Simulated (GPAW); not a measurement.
# What passes: Ag chain with two Mg atoms in line

The transmission of an Ag chain with two Mg atoms in line, at zero bias (PBE in GPAW, DZP basis). The grey steps count the channels that the perfect lead has open at each energy, the most that could pass. Both spins are treated alike.

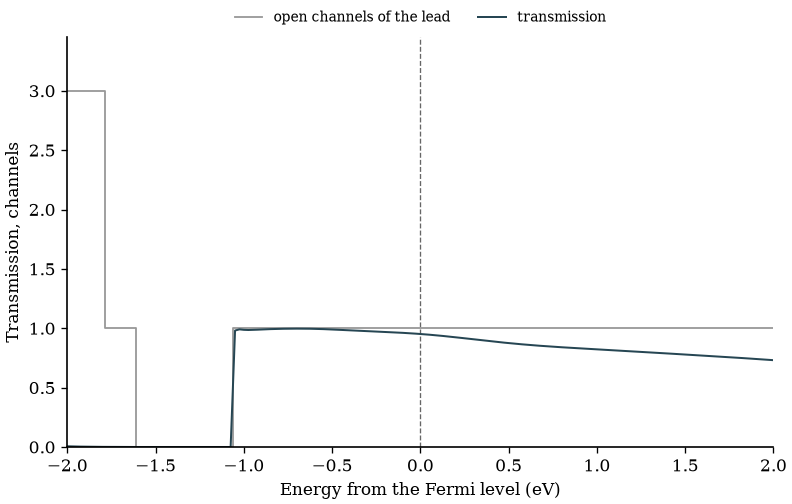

At the Fermi level the lead offers one channel for each spin, of which 0.952 gets through. That makes a conductance of 0.952 G₀ (G₀ = 2e²/h). The leads are straight, evenly spaced chains, which a free chain of such atoms needn't be.

Unless a measurement is named, the values are calculated.

Measured cost: 1.9 min on 1 thread of Arm Neoverse V1, shared host (GPAW, transmission, PBE, LCAO, MgAg7, 16 atoms, k-mesh 1×1×2, basis dzp, transverse mesh 1×1).
